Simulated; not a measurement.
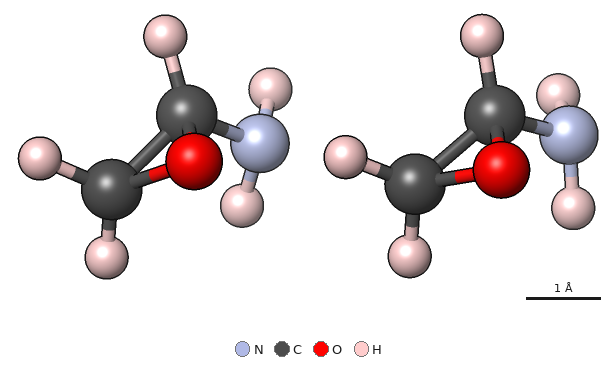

Two geometries of C2H5NO, drawn at one scale. One is the start of a relaxation, the other its converged end. The picture is a ball-and-stick view, seen from a free direction.

Computed with an electronic-structure code, RKS B3LYP-D4/def2-SVP. Settings: no spin polarisation; force threshold 0.015 eV/Å; at most 40 steps.

Q: Which one is relaxed?

A: The right one is the relaxed one. The run was meant to prepare an end point of a later path (inversion) calculation, from a guessed geometry; whether the relaxed structure still is that end point isn't judged here. An H atom moves most after the best rigid fit: 0.40 Å. Largest moves by element: H 0.40 Å, O 0.16 Å, N 0.13 Å, C 0.10 Å. Some distances before and after: C–H 1.033 → 1.100 Å, C–O 1.468 → 1.407 Å, H–N 1.070 → 1.018 Å, C–O 1.482 → 1.433 Å. Among the angles between lasting bonds that change: O–C–H 123.4° → 115.4°, H–N–H 102.1° → 109.1°, N–C–C 119.0° → 125.6°. Among other motions, torsion angles change about C–N by about 30°. After 9 accepted moves (11 points after the start) the energy has fallen by 0.391 eV. Largest force component: 3.9 eV/Å at the start, 0.0062 eV/Å at the end. The line search rejected the trial steps at points 2, 7 of the run, counted from 0.

Timing: the B3LYP-D4/def2-SVP relaxation behind this (9 atoms in its input) took 37 s on one thread of Arm Neoverse V1, with a peak memory of 0.15 GiB. Command: `dft run input.yaml --threads 1 --pin off --max-ram 2048MiB --backend cpu --events-out ev --progress --plain --runs-dir out`. The host was shared with other jobs. The program was a development build.
